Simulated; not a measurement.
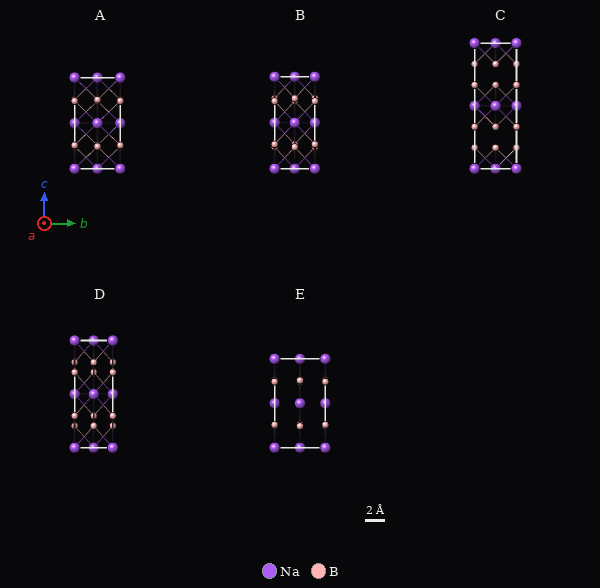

5 geometries from one relaxation of solid NaB2 (a generated structure, set up in Fmmm) (coarse preliminary run), in shuffled order. A ball-and-stick model of the conventional cell (4 times the calculation's cell), seen along the a axis. Lengths and directions refer to the drawn axes.

The calculation used DFT PBE, scalar-relativistic, plane waves, PAW. Settings: plane-wave cutoff 420 eV; k-point mesh 6 × 6 × 6; occupations gaussian; smearing width 0.1 eV; no spin polarisation; cell and atoms relaxed; force threshold 0.04 eV/Å; at most 70 steps.

> Put them in the order of the run, from the start to the converged end.

C, D, B, A, E. They are steps 0, 3, 6, 9, 16, at +1766 meV per atom, +794 meV per atom, +176 meV per atom, +40.8 meV per atom relative to the last. After 14 accepted moves (16 points after the start) the energy has fallen by 1766 meV per atom. Largest force component: 1.4 eV/Å at the start, 0.00061 eV/Å at the end. The pressure goes from −12.83 to 0.07 GPa. At 2 points the geometry stayed and the basis and grid were re-selected for the new cell (energy shift of 4.1 meV per atom at most each time). The largest moves relative to the cell, 0.74 Å, are those of B atoms. Na stays in place. The drawn cell changes as follows: a 3.237 → 3.171 Å (−2.1 %), b 4.578 → 5.543 Å (+21.1 %), c 13.734 → 9.713 Å (−29.3 %); the volume changes by −16.1 %. Some distances before and after: B–Na 4.578 → 2.498 Å, B–B 2.803 → 1.591 Å, B–Na 3.237 → 3.639 Å, Na–Na 2.803 → 3.193 Å. New near contacts form: B–B (2.80 → 1.59 Å), B–Na (4.58 → 2.50 Å). Among the angles between lasting bonds that change: B–Na–B 70.5° → 67.8°, B–Na–B 109.5° → 112.2°, Na–B–Na 70.5° → 67.8°. The space group stays Fmmm (No. 69). Cost: 30 s on 1 thread of Intel(R) Xeon(R) Platinum 8259CL CPU @ 2.50GHz (Skylake/Cascade Lake) (shared host), peak memory 0.39 GiB.

Limits of the set-up: the k-point mesh may be coarse for a cell with partly filled bands.
